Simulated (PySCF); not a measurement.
# C3H11NSi2 (SMILES CN[SiH]1C[SiH2]C1): what the fields show

```xyz
17

C     2.6807   -0.2621   -0.2329
N     1.4757    0.5220   -0.3478
Si    0.1187    0.2554    0.6750
C    -1.3511    1.3305    0.0979
Si   -2.3682   -0.2193   -0.3723
C    -0.8753   -1.2979    0.1578
H     3.2245   -0.2596   -1.1795
H     2.4060   -1.2859    0.0089
H     3.3512    0.1051    0.5526
H     1.6747    1.4722   -0.6223
H     0.3986    0.3183    2.1214
H    -1.7922    1.9367    0.8828
H    -1.1383    1.9987   -0.7314
H    -3.5589   -0.4140    0.4599
H    -2.7339   -0.3177   -1.7872
H    -1.0882   -1.9999    0.9592
H    -0.4311   -1.8704   -0.6521
```

Geometry: GFN2-xTB.

Theory: PySCF 2.14.0, PBE0/pcSseg-1, SCF density, gas phase, non-relativistic.

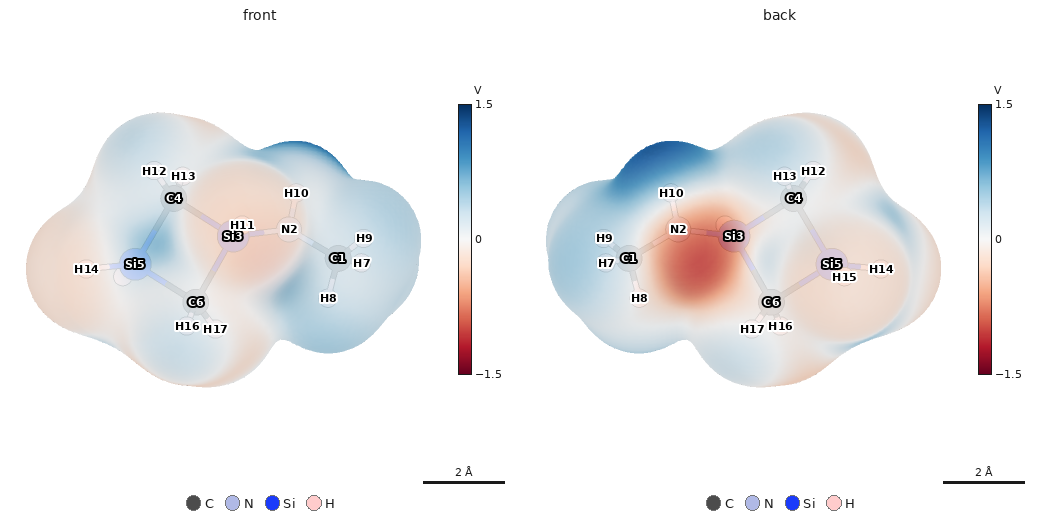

Figure 1. The molecular electrostatic potential painted on the density surface at 0.001 e/bohr³, seen from the front and from behind; the colour scale runs from red (negative) to blue (positive).

**Where is the surface potential most negative and most positive?**

The most negative region (about −1.0 V) lies over N2, the most positive (about +1.2 V) over H10.

**How polar is the molecule by this calculation?**

Its dipole moment is 1.43 D.

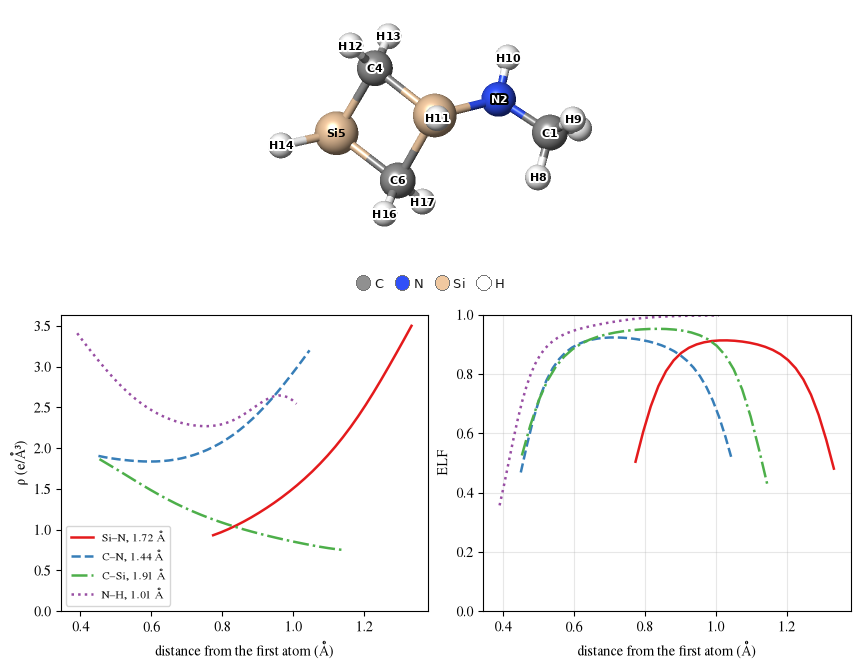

Figure 2. Total electron density and electron localisation function along straight lines between neighbouring atoms. The curves leave out the atomic cores. The structure is drawn too.

**What can be read from the curves?**

Si–N (1.72 Å): ρ at the midpoint is about 1.1 e/Å³; the ELF peaks at about 0.90 between the atoms; a shared but strongly polarised pair.
C–N (1.44 Å): ρ is about 1.9 e/Å³ halfway; the ELF peaks at about 0.90 between the atoms, as expected for a covalent bond.
C–Si (1.91 Å): ρ at the midpoint is about 0.9 e/Å³; the ELF peaks at about 0.95 between the atoms; a shared electron pair.
N–H (1.01 Å): ρ is about 2.8 e/Å³ halfway; the ELF climbs to about 1 towards the hydrogen, as it does in any bond to H (an ordinary covalent bond to hydrogen).

Cost: the PBE0/pcSseg-1 NMR shielding run behind this (17 atoms in its input) needed 41 s of wall time on one thread of Arm Neoverse V1, with a peak memory of 0.78 GiB. The host was shared with other jobs, which can slow a run.
